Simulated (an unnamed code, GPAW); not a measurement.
# A 8-layer slab of Ba(111) in an electric field

Aim: the dipole that a field along the normal induces in a 8-layer slab of Ba(111).

Method: unnamed-code plane waves; slab in vacuum with a dipole correction, relaxation; PAW set soft_1, in the first sound run; inputs show where later runs differ, in GPAW 26.7.0 and the unnamed code.

## Step 1: Starting point

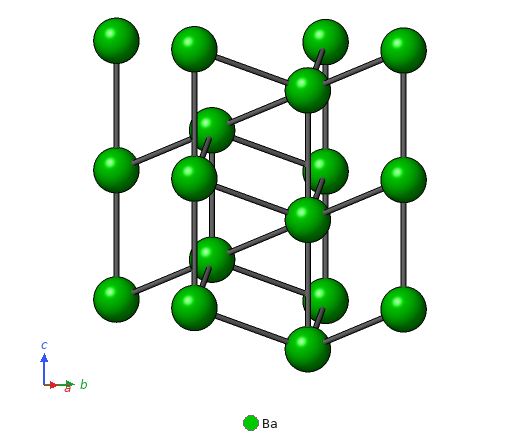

The cell as given, from the side, with the c axis up (barium green). Some periodic images of atoms are drawn too.

The cell holds 8 atoms: 8 Ba. Its edges and angles: a = 7.099 Å, b = 7.099 Å, c = 28.144 Å, α = 90.0°, β = 90.0°, γ = 60.0°. Vacuum lies along c.

## Step 2: Relaxing the atoms

Forces are removed first; all later runs use this geometry. The lowest 4 atoms are held at bulk positions and keep their forces.

Contents of input.yaml:

```yaml
crystal:
  lattice:
    - [7.0993520831, 0.0, 0.0]
    - [3.5496760416, 6.1482192544, 0.0]
    - [0.0, 0.0, 28.1440442297]
  atoms:
    - { symbol: Ba, position: [0.6666666667, 0.6666666667, 0.3197834656] }
    - { symbol: Ba, position: [0.0, 0.0, 0.371273904] }
    - { symbol: Ba, position: [0.3333333333, 0.3333333333, 0.4227643424] }
    - { symbol: Ba, position: [0.6666666667, 0.6666666667, 0.4742547808] }
    - { symbol: Ba, position: [0.0, 0.0, 0.5257452192] }
    - { symbol: Ba, position: [0.3333333333, 0.3333333333, 0.5772356576] }
    - { symbol: Ba, position: [0.6666666667, 0.6666666667, 0.628726096] }
    - { symbol: Ba, position: [0.0, 0.0, 0.6802165344] }
kpoints:
  mp_grid: { grid: [5, 5, 1] }
hamiltonian:
  xc: pbe
  pseudopotentials: { kind: paw, paw: { folder: soft_1 } }
scf:
  occupations: { method: fermi_dirac, width: 0.1 }
efield:
  axis: 3
  dipole_correction: true
  ramp_width: 0.05
relax:
  f_tol: 0.02
  max_steps: 60
  constraints: [{ sites: [0, 1, 2, 3] }]
output:
  write_potential: true
  write_density: true
  volumetric_format: npy
```

On the command line:

```console
dft run input.yaml --threads 4 --pin off --max-ram 8192MiB --backend cpu --events-out ev --progress --plain --runs-dir out
```

Numbers of over 12 decimals in the logs are rounded to 6 here.

The program printed:

```text
Engine: dft, aarch64-unknown-linux-gnu
Pseudopotentials: kind: paw
Pseudopotential: Ba, paw, valence charge 10, recommended cutoff 420 eV (normal), soft_1/Ba.paw
Functional definition: PBE
  parameter kappa = 0.804
  parameter beta = 0.066725
  exchange = pbe_x(kappa = kappa, mu = beta*pi^2/3)
  correlation = pbe_c(beta = beta)
Crystal: 8 atoms, lattice volume = 1228.442 Å³
Basis set: ecut = 420 eV, 24041 PW (Γ), exchange–correlation on 96×96×384 points (8 copies of the dense FFT grid, shifted against one another)
Bands: 48, of which v1, the nominal top of the filled ones, is band 40 counted from 1 (39 counted from 0)
Symmetry: 6 space group operations
k-points: 5 of 25 (time reversal used)
Non-local potential: Ba, projectors of the file, l = 0: 3, l = 1: 2, l = 2: 2, l = 3: 2
PAW form: soft (Blöchl's): semilocal exchange-correlation on the pseudo side does not see the compensation charge
PAW one-centre angular grid: Ba, 194 points (default); XC on 64 Gauss nodes
Initial density: superposition of atomic densities (neutral atoms: chi_scale 0, normalization atom)
Initial wavefunctions: pseudopotential atomic-orbital guess
Functional: x = pbe(κ = 0.804, μ = 0.219515), c = pbe(β = 0.066725)
SCF iter   1: F=—  HF=-47597.953512 eV  |F-HF|=—  |Δ(HF+E_count)|=         —  Δρ=7.80e-3  dr2=2.71e1  ethr=3.10e-3  p=0.000 e·Å  D=1.26e-14 V/Å  ΔV_dip=-0.00 eV  dr2_dipole=1.08e-9  V_vac-E_F(+/−)=4.65/4.65 eV  ⟨swp⟩=15.4  Hψ=3664  notcnv=0
efield: sawtooth ramp at fractional position 0.9750 (placed from the atoms, in the widest stretch of the axis that holds none; the zero of the levels goes with the place), width 0.0500; the density the first Hamiltonian is built on has a dipole p = 0.000 e·Å; the dipole correction subtracts the counter field D = 1.26e-14 V/Å, which shifts the + side's vacuum level by -0.00 eV against the − side's; the planar-averaged density in the ramp window peaks in size at 3.2e-8 e/Å³
automatic band count: the SCF goes on with 56 bands, as 48 were too few: the levels above may hold too much charge
preconditioner: auto → LDOS  [metal: Δε(μ)=0.038 eV  Ē_g=1.702 eV  σ=0.100 eV  W_gap=0.09  n_scr=92 (ndim 8)  ℏωp=4.2 eV  f_vac=0.473  D(μ)=9.76/eV (n_scr^D=40)  β→1.0]
SCF iter   2: F=—  HF=-47597.843122 eV  |F-HF|=—  |Δ(HF+E_count)|=   1.10e-1  Δρ=9.53e-3  dr2=5.05e1  ethr=3.10e-3  p=0.000 e·Å  D=7.30e-7 V/Å  ΔV_dip=-0.00 eV  dr2_dipole=1.24e-5  V_vac-E_F(+/−)=1.04/1.04 eV  ⟨swp⟩=11.2  Hψ=1480  notcnv=0
SCF iter   3: F=—  HF=-47595.605440 eV  |F-HF|=—  |Δ(HF+E_count)|=    2.24e0  Δρ=1.94e-3  dr2=6.17e-1  ethr=3.10e-3  p=-0.000 e·Å  D=-4.97e-6 V/Å  ΔV_dip=0.00 eV  dr2_dipole=5.46e-10  V_vac-E_F(+/−)=2.45/2.45 eV  ⟨swp⟩=7.6  Hψ=897  notcnv=1
SCF iter   4: F=—  HF=-47595.582615 eV  |F-HF|=—  |Δ(HF+E_count)|=   2.28e-2  Δρ=6.11e-4  dr2=7.30e-2  ethr=7.72e-4  p=0.000 e·Å  D=6.64e-5 V/Å  ΔV_dip=-0.00 eV  dr2_dipole=1.08e-8  V_vac-E_F(+/−)=2.35/2.35 eV  ⟨swp⟩=3.0  Hψ=335  notcnv=0
SCF iter   5: F=—  HF=-47595.587400 eV  |F-HF|=—  |Δ(HF+E_count)|=   4.78e-3  Δρ=2.70e-4  dr2=1.17e-2  ethr=9.13e-5  p=0.000 e·Å  D=3.72e-5 V/Å  ΔV_dip=-0.00 eV  dr2_dipole=1.09e-7  V_vac-E_F(+/−)=2.43/2.43 eV  ⟨swp⟩=2.6  Hψ=379  notcnv=0
SCF iter   6: F=—  HF=-47595.587763 eV  |F-HF|=—  |Δ(HF+E_count)|=   3.63e-4  Δρ=7.86e-5  dr2=9.99e-4  ethr=1.47e-5  p=0.000 e·Å  D=5.00e-6 V/Å  ΔV_dip=-0.00 eV  dr2_dipole=8.65e-9  V_vac-E_F(+/−)=2.39/2.39 eV  ⟨swp⟩=2.6  Hψ=383  notcnv=0
SCF iter   7: F=—  HF=-47595.588145 eV  |F-HF|=—  |Δ(HF+E_count)|=   3.82e-4  Δρ=3.93e-5  dr2=6.16e-4  ethr=1.25e-6  p=0.000 e·Å  D=5.81e-6 V/Å  ΔV_dip=-0.00 eV  dr2_dipole=1.52e-9  V_vac-E_F(+/−)=2.39/2.39 eV  ⟨swp⟩=2.8  Hψ=334  notcnv=0
SCF iter   8: F=—  HF=-47595.588124 eV  |F-HF|=—  |Δ(HF+E_count)|=   2.13e-5  Δρ=1.57e-5  dr2=9.56e-5  ethr=7.70e-7  p=0.000 e·Å  D=3.44e-6 V/Å  ΔV_dip=-0.00 eV  dr2_dipole=1.53e-10  V_vac-E_F(+/−)=2.39/2.39 eV  ⟨swp⟩=1.0  Hψ=280  notcnv=0
SCF iter   9: F=—  HF=-47595.588120 eV  |F-HF|=—  |Δ(HF+E_count)|=   3.49e-6  Δρ=9.82e-6  dr2=4.88e-5  ethr=1.20e-7  p=0.000 e·Å  D=1.88e-6 V/Å  ΔV_dip=-0.00 eV  dr2_dipole=4.09e-11  V_vac-E_F(+/−)=2.39/2.39 eV  ⟨swp⟩=2.0  Hψ=310  notcnv=0
SCF iter  10: F=-47595.588115 eV  HF=-47595.588117 eV  |F-HF|=2.34e-6  |Δ(HF+E_count)|=   3.46e-6  Δρ=3.17e-6  dr2=3.27e-6  ethr=1.25e-8  p=0.000 e·Å  D=5.70e-7 V/Å  ΔV_dip=-0.00 eV  dr2_dipole=1.86e-11  V_vac-E_F(+/−)=2.40/2.40 eV  ⟨swp⟩=12.6  Hψ=2896  notcnv=0
SCF 1 converged in 10 iterations: F = -47595.588115 eV  dr2 = 3.27e-6
  greatest PAW one-centre occupation: 0.960 electrons in one spin orbital (limit 2), on the Ba atom at site 7 (counted from 0), in its partial waves of l = 0
relax step   1: F+E_penalty+E_count = -47595.58811467 eV  Δ(F+E_penalty+E_count) = +0.000e0 eV  max|allowed force component| = 2.179e-1 eV/Å  Δτ_max = 0.0000 Å  (10 SCF iters, dr2 threshold 1.00e-5 eV, accepted)
Bands: 56, of which v1, the nominal top of the filled ones, is band 40 counted from 1 (39 counted from 0)
Initial density: handed on by an earlier stage of this run
Initial wavefunctions: those handed on with the density
iter 1 solved again at ethr=2.08e-5 eV; its pass at ethr=3.10e-3 eV (dr2=1.66e-2 eV) is discarded
SCF iter   1: F=—  HF=-47595.613667 eV  |F-HF|=—  |Δ(HF+E_count)|=         —  Δρ=4.33e-4  dr2=4.44e-2  ethr=2.08e-5  p=0.000 e·Å  D=5.83e-7 V/Å  ΔV_dip=-0.00 eV  dr2_dipole=1.18e-2  V_vac-E_F(+/−)=2.40/2.40 eV  ⟨swp⟩=2.0  Hψ=868  notcnv=0
efield: sawtooth ramp at fractional position 0.9750 (handed on by an earlier solve), width 0.0500; the density the first Hamiltonian is built on has a dipole p = 0.000 e·Å; the dipole correction subtracts the counter field D = 5.83e-7 V/Å, which shifts the + side's vacuum level by -0.00 eV against the − side's; the planar-averaged density in the ramp window peaks in size at 6.2e-7 e/Å³
eigensolver tolerance schedule calibrated: the retry pair's looser diagonalisation under-reported the residual by θ = 0.63 (0.29/decade); ethr = c·dr2/N_el runs at the constant in force after the calibration composes with the one it found (an armed cap, an earlier calibration), c = 1.2e-2
preconditioner: auto → LDOS  [metal: Δε(μ)=0.063 eV  Ē_g=1.468 eV  σ=0.100 eV  W_gap=0.15  n_scr=92 (ndim 8)  ℏωp=4.2 eV  f_vac=0.488  D(μ)=14.04/eV (n_scr^D=66)  β→1.0]
SCF iter   2: F=—  HF=-47595.611922 eV  |F-HF|=—  |Δ(HF+E_count)|=   1.74e-3  Δρ=1.03e-4  dr2=1.31e-3  ethr=6.70e-6  p=0.001 e·Å  D=1.43e-4 V/Å  ΔV_dip=-0.00 eV  dr2_dipole=2.85e-4  V_vac-E_F(+/−)=2.40/2.40 eV  ⟨swp⟩=2.0  Hψ=326  notcnv=0
[...]
SCF iter   3: F=—  HF=-47595.633698 eV  |F-HF|=—  |Δ(HF+E_count)|=   7.95e-4  Δρ=7.95e-5  dr2=2.36e-4  ethr=2.62e-6  p=0.003 e·Å  D=4.78e-4 V/Å  ΔV_dip=-0.01 eV  dr2_dipole=2.43e-6  V_vac-E_F(+/−)=2.38/2.40 eV  ⟨swp⟩=2.0  Hψ=442  notcnv=0
SCF iter   4: F=—  HF=-47595.634013 eV  |F-HF|=—  |Δ(HF+E_count)|=   3.16e-4  Δρ=3.35e-5  dr2=6.30e-5  ethr=2.95e-7  p=0.003 e·Å  D=4.93e-4 V/Å  ΔV_dip=-0.01 eV  dr2_dipole=5.58e-7  V_vac-E_F(+/−)=2.38/2.40 eV  ⟨swp⟩=2.0  Hψ=498  notcnv=0
SCF iter   5: F=—  HF=-47595.634017 eV  |F-HF|=—  |Δ(HF+E_count)|=   3.57e-6  Δρ=1.70e-5  dr2=1.28e-5  ethr=7.88e-8  p=0.003 e·Å  D=4.33e-4 V/Å  ΔV_dip=-0.01 eV  dr2_dipole=1.79e-6  V_vac-E_F(+/−)=2.38/2.40 eV  ⟨swp⟩=2.0  Hψ=443  notcnv=0
SCF iter   6: F=-47595.634017 eV  HF=-47595.634018 eV  |F-HF|=8.15e-7  |Δ(HF+E_count)|=   1.08e-6  Δρ=4.00e-6  dr2=1.33e-6  ethr=1.78e-9  p=0.003 e·Å  D=4.48e-4 V/Å  ΔV_dip=-0.01 eV  dr2_dipole=4.23e-8  V_vac-E_F(+/−)=2.38/2.40 eV  ⟨swp⟩=11.6  Hψ=2770  notcnv=0
SCF 3 converged in 6 iterations: F = -47595.634017 eV  dr2 = 1.33e-6
relax step   3: F+E_penalty+E_count = -47595.63401709 eV  Δ(F+E_penalty+E_count) = -2.170e-2 eV  max|allowed force component| = 1.221e-2 eV/Å  Δτ_max = 0.1483 Å  (6 SCF iters, dr2 threshold 1.42e-6 eV, accepted)
[...]
relax step   4: F+E_penalty+E_count = -47595.63401784 eV  Δ(F+E_penalty+E_count) = -7.515e-7 eV  max|allowed force component| = 1.234e-2 eV/Å  Δτ_max = 0.0000 Å  (3 SCF iters, accepted)
SCF iter   1: F=—  HF=-47595.634872 eV  |F-HF|=—  |Δ(HF+E_count)|=         —  Δρ=2.72e-4  dr2=1.85e-2  ethr=9.09e-5  p=0.003 e·Å  D=4.52e-4 V/Å  ΔV_dip=-0.01 eV  dr2_dipole=4.91e-4  V_vac-E_F(+/−)=2.38/2.39 eV  ⟨swp⟩=3.0  Hψ=560  notcnv=0
efield: sawtooth ramp at fractional position 0.9750 (handed on by an earlier solve), width 0.0500; the density the first Hamiltonian is built on has a dipole p = 0.003 e·Å; the dipole correction subtracts the counter field D = 4.52e-4 V/Å, which shifts the + side's vacuum level by -0.01 eV against the − side's; the planar-averaged density in the ramp window peaks in size at 6.5e-7 e/Å³
preconditioner: auto → LDOS  [metal: Δε(μ)=0.072 eV  Ē_g=1.472 eV  σ=0.100 eV  W_gap=0.18  n_scr=92 (ndim 8)  ℏωp=4.2 eV  f_vac=0.487  D(μ)=13.88/eV (n_scr^D=66)  β→1.0]
SCF iter   2: F=—  HF=-47595.634001 eV  |F-HF|=—  |Δ(HF+E_count)|=   8.71e-4  Δρ=8.92e-5  dr2=2.79e-3  ethr=2.31e-5  p=0.001 e·Å  D=1.73e-4 V/Å  ΔV_dip=-0.00 eV  dr2_dipole=9.98e-4  V_vac-E_F(+/−)=2.40/2.40 eV  ⟨swp⟩=1.0  Hψ=325  notcnv=0
SCF iter   3: F=—  HF=-47595.634033 eV  |F-HF|=—  |Δ(HF+E_count)|=   3.23e-5  Δρ=3.02e-5  dr2=5.53e-5  ethr=3.49e-6  p=0.002 e·Å  D=2.91e-4 V/Å  ΔV_dip=-0.01 eV  dr2_dipole=8.40e-6  V_vac-E_F(+/−)=2.39/2.40 eV  ⟨swp⟩=1.0  Hψ=280  notcnv=0
SCF iter   4: F=—  HF=-47595.634356 eV  |F-HF|=—  |Δ(HF+E_count)|=   3.23e-4  Δρ=1.74e-5  dr2=1.30e-5  ethr=6.91e-8  p=0.003 e·Å  D=4.14e-4 V/Å  ΔV_dip=-0.01 eV  dr2_dipole=5.23e-7  V_vac-E_F(+/−)=2.38/2.40 eV  ⟨swp⟩=2.4  Hψ=438  notcnv=0
SCF iter   5: F=—  HF=-47595.634356 eV  |F-HF|=—  |Δ(HF+E_count)|=   7.36e-7  Δρ=5.16e-6  dr2=1.31e-6  ethr=1.63e-8  p=0.003 e·Å  D=4.51e-4 V/Å  ΔV_dip=-0.01 eV  dr2_dipole=4.29e-10  V_vac-E_F(+/−)=2.38/2.40 eV  ⟨swp⟩=2.0  Hψ=428  notcnv=0
SCF iter   6: F=—  HF=-47595.634356 eV  |F-HF|=—  |Δ(HF+E_count)|=   1.99e-7  Δρ=1.93e-6  dr2=1.99e-7  ethr=1.64e-9  p=0.003 e·Å  D=4.73e-4 V/Å  ΔV_dip=-0.01 eV  dr2_dipole=2.40e-10  V_vac-E_F(+/−)=2.38/2.40 eV  ⟨swp⟩=2.4  Hψ=490  notcnv=0
SCF iter   7: F=-47595.634356 eV  HF=-47595.634356 eV  |F-HF|=1.34e-8  |Δ(HF+E_count)|=   1.26e-8  Δρ=6.27e-7  dr2=1.83e-8  ethr=1.25e-10  p=0.003 e·Å  D=4.81e-4 V/Å  ΔV_dip=-0.01 eV  dr2_dipole=6.87e-10  V_vac-E_F(+/−)=2.38/2.40 eV  ⟨swp⟩=10.8  Hψ=2123  notcnv=0
SCF 5 converged in 7 iterations: F = -47595.634356 eV  dr2 = 1.83e-8
  greatest PAW one-centre occupation: 0.960 electrons in one spin orbital (limit 2), on the Ba atom at site 0 (counted from 0), in its partial waves of l = 0
relax step   5: F+E_penalty+E_count = -47595.63435593 eV  Δ(F+E_penalty+E_count) = -3.381e-4 eV  max|allowed force component| = 4.648e-3 eV/Å  Δτ_max = 0.0303 Å  (7 SCF iters, accepted)
NSCF: frozen V_eff on 5 k-points
the band table was solved once a step of the walk had ended and its energy, with any forces and stress, was formed, with the checks that follow a solve (1329 applications of the Hamiltonian). They found nothing against the state; the energy, forces and stress were not computed again (output.eigenvalues in the input reference)
WARN: The output density's exchange-correlation potential varies sharply where the density is thin. Do not read a vacuum level from v_tot or v_xc, or from such a field of the output density. On a cell that repeats whose density bears no net charge and no dipole along the vacuum's axis use v_es (v_loc + v_h of the components); under efield.dipole_correction with no amplitude use v_es + v_field, which holds any externa [...]
SCF converged after 7 iterations
Free energy (F): -47595.634356 eV
Harris-Foulkes:  -47595.634356 eV  (|F-HF|=1.34e-8)
Internal energy: -47595.165225 eV  (E = F + TS)
E sigma→0 (E₀):  -47595.399790 eV
Entropy (-TS):   -0.469131 eV (-58.641 meV/atom)
Fermi energy:    1.077020 eV
Dipole field:    D = 0.000467 V/Å  (p = 0.003169 e·Å, saw-weighted, corrected)
Work function:   Φ+ = 2.3833 eV   Φ− = 2.3964 eV
Levels:          The Fermi level and band energies are counted from a zero that moves with the ramp; work functions are not
--- Per-component energies (eV) ---
  E_band       = -1077.044958
  E_kinetic    = 1251.849174
  E_local      = -24788.810499  (includes V_loc(G=0)·N_el)
  E_nonlocal   = 745.543766
  E_hartree    = 11524.436581
  E_xc         = -1565.542553
  E_vxc        = -998.671835  (∫ρ·V_xc dr)
  E_paw        = -41563.030185  (= ΣΔE_a)
  E_vpaw       = -335.831579  (= ΣTr[D̂ρ^β])
  E_aug_tail   = -0.000016  (compensation charges beyond the density's cutoff)
  E_efield     = 0.000001  (sawtooth field / dipole correction)
  E_vefield    = -0.000834  (∫n·V_field dr)
  E_ewald      = 6800.388507
  E_smearing   = -0.469131  (= −TS)
  E_closure    = -0.000000  (closes the sum)
  Σ components = -47595.634356   (vs F -47595.634356, Δ=0.00e0)
--- Forces (eV/Å), atoms counted from 1 ---
  atom   1  Ba    -0.00000000     0.00000000     0.04073805
  atom   2  Ba    -0.00000000     0.00000000     0.24178401
  atom   3  Ba     0.00000000    -0.00000000    -0.11337457
  atom   4  Ba     0.00000000    -0.00000000    -0.16288396
  atom   5  Ba    -0.00000000     0.00000000     0.00312950
  atom   6  Ba    -0.00000000     0.00000000    -0.00396504
  atom   7  Ba     0.00000000    -0.00000000    -0.00464797
  atom   8  Ba     0.00000000    -0.00000000    -0.00076152
  max |Σ_I F_I| component: 1.85e-5 eV/Å
--- Band table (eV; the first three rows and the last of 5) ---
  k-point 0: bands = [... 36 lower, 0.7103, 0.9494, 1.0970, 1.0970, 1.2978, 1.3921, 1.4653, 1.4653, ... 12 higher]
  k-point 1: bands = [... 36 lower, 0.7860, 0.8459, 0.8537, 1.0046, 1.2144, 1.2646, 1.3136, 1.4953, ... 12 higher]
  k-point 2: bands = [... 36 lower, 0.4639, 0.6043, 0.8570, 1.0286, 1.1927, 1.3173, 1.4594, 1.4924, ... 12 higher]
  k-point 4: bands = [... 36 lower, 0.3376, 0.5794, 0.7869, 0.8523, 1.1849, 1.3236, 1.5372, 1.5541, ... 12 higher]
--- Relaxed structure (5 steps of the walk, 5 accepted, 0 SCFs on fresh bases) ---
  F+E_penalty+E_count = -47595.63435593 eV   max|allowed force component| = 4.648e-3 eV/Å
  atoms:
    - { symbol: Ba, position: [0.666667, 0.666667, 0.3197834656] }
    - { symbol: Ba, position: [0.0, 0.0, 0.371273904] }
    - { symbol: Ba, position: [0.333333, 0.333333, 0.4227643424] }
    - { symbol: Ba, position: [0.666667, 0.666667, 0.4742547808] }
    - { symbol: Ba, position: [0, 0, 0.529019] }
    - { symbol: Ba, position: [0.333333, 0.333333, 0.585064] }
    - { symbol: Ba, position: [0.666667, 0.666667, 0.622383] }
    - { symbol: Ba, position: [0, 0, 0.681817] }
```

The job ended after 54 s (4 threads of Arm Neoverse V1, shared host; peak memory 1.7 GiB).

Relaxation path:

| step | energy less that of the first step (eV) | largest force component (eV/Å) |
| --- | --- | --- |
| 1 | 0.0000 | 0.2179 |
| 2 | -0.0242 | 0.1508 |
| 3 | -0.0459 | 0.0122 |
| 4 | -0.0459 | 0.0123 |
| 5 | -0.0462 | 0.0046 |

Forces are held to the 6 operations that the run works with; a distortion that breaks them can't arise in this run.

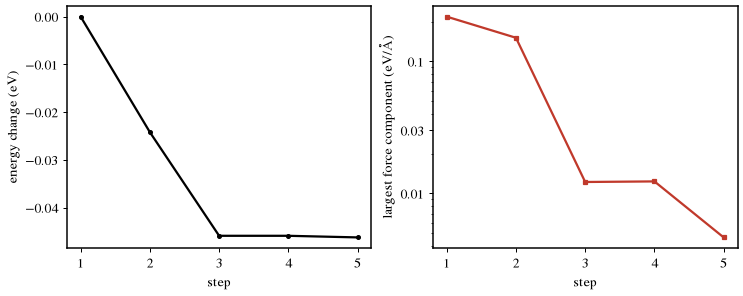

Energy and largest force along the relaxation.

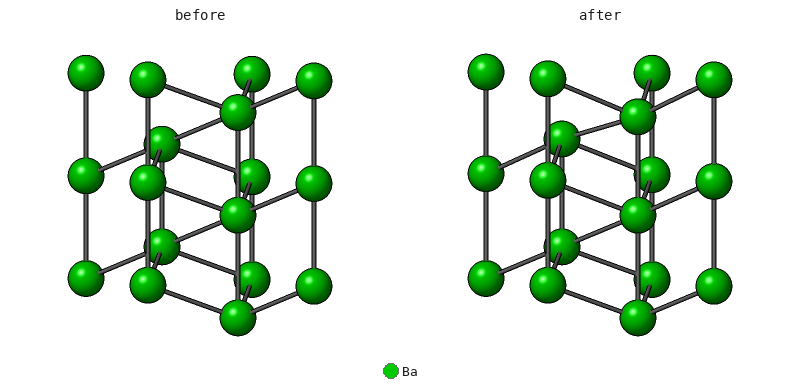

Before and after, at one scale.

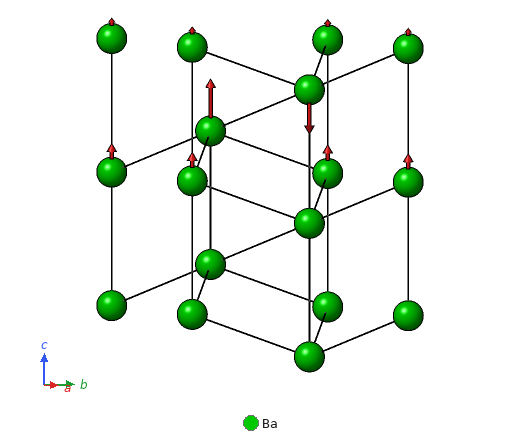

Displacements in the relaxation, exaggerated; the longest in the cell stands for 0.22 Å. Some periodic images of atoms are drawn too.

The atoms that moved most (Å):

| atom | dx | dy | dz | length |
| --- | --- | --- | --- | --- |
| Ba6 | 0.000 | 0.000 | 0.220 | 0.220 |
| Ba7 | 0.000 | 0.000 | -0.179 | 0.179 |
| Ba5 | 0.000 | 0.000 | 0.092 | 0.092 |
| Ba8 | 0.000 | 0.000 | 0.045 | 0.045 |

Final coordinates:

```cif
data_structure
_symmetry_space_group_name_H-M 'P 1'
_symmetry_Int_Tables_number 1
_cell_length_a 7.0994
_cell_length_b 7.0994
_cell_length_c 28.1440
_cell_angle_alpha 90.000
_cell_angle_beta 90.000
_cell_angle_gamma 60.000
_cell_volume 1228.44
loop_
_atom_site_label
_atom_site_type_symbol
_atom_site_fract_x
_atom_site_fract_y
_atom_site_fract_z
_atom_site_occupancy
Ba1 Ba 0.66667 0.66667 0.31978 1
Ba2 Ba 0.00000 0.00000 0.37127 1
Ba3 Ba 0.33333 0.33333 0.42276 1
Ba4 Ba 0.66667 0.66667 0.47425 1
Ba5 Ba 0.00000 0.00000 0.52902 1
Ba6 Ba 0.33333 0.33333 0.58506 1
Ba7 Ba 0.66667 0.66667 0.62238 1
Ba8 Ba 0.00000 0.00000 0.68182 1
```

Numbers from this step:

```
free energy             : -47595.6344 eV
smearing term TS        : 0.4691 eV
gap by band count       : 0.01687 eV
symmetry operations     : 6
upper work function     : 2.383 eV
lower work function     : 2.396 eV
dipole along the normal : 0.003169 e·Å
dipole field            : 4.67e-4 V/Å
vacuum level above      : 3.460 eV
vacuum level below      : 3.473 eV
```

The electrostatic potential energy of an electron (with the applied field's), less the Fermi level, planar mean oscillates, so the rows of the table below give means over windows of 1.54 Å about each position, cut where the curve ends. Its maxima inside the range that stand out by 2 % of the span (Å: eV): 9.7: -3.21, 11.1: -2.98, 12.6: -2.96, 14.1: -2.48, 15.7: -2.44, 18.3: -2.26. Its minima: 9.1: -3.51, 10.4: -3.74, 11.9: -3.55, 13.3: -3.52, 15.0: -3.29, 17.0: -4.91, 19.1: -3.22.

Table of electrostatic potential energy of an electron (with the applied field's), less the Fermi level, planar mean by z; means over each step:

| z (Å) | electrostatic potential energy of an electron (with the applied field's), less the Fermi level, planar mean (eV) |
| --- | --- |
| 0.77 | 2.40 |
| 2.31 | 2.40 |
| 3.85 | 2.39 |
| 5.39 | 2.36 |
| 6.93 | 1.99 |
| 8.47 | -1.43 |
| 10.01 | -3.45 |
| 11.55 | -3.26 |
| 13.09 | -3.18 |
| 14.63 | -2.89 |
| 16.17 | -3.53 |
| 17.71 | -3.66 |
| 19.25 | -2.35 |
| 20.79 | 1.53 |
| 22.33 | 2.31 |
| 23.87 | 2.38 |
| 25.41 | 2.38 |
| 26.95 | 2.38 |

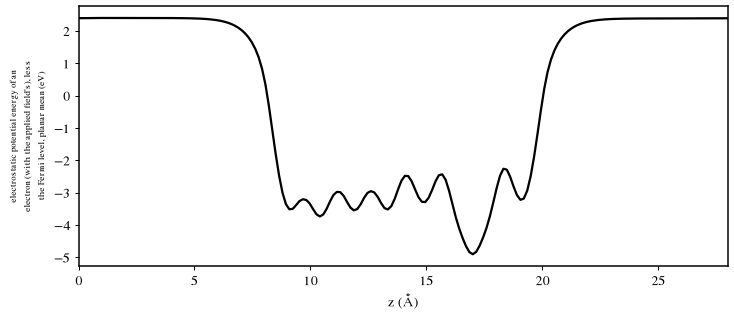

Electrostatic potential energy of an electron (with the applied field's), less the Fermi level, planar mean against z.

(Continued in part 2 of 3.)

[Logs are printed without paths, hosts, clocks, repeated set-up lines and the standing remarks that a program may print on its own settings, such as how far it seeks lower states.]

[Hosts, paths, dates, database ids (printed as entryN), source tags and the programs' standing remarks are cut or masked in the printed files.]
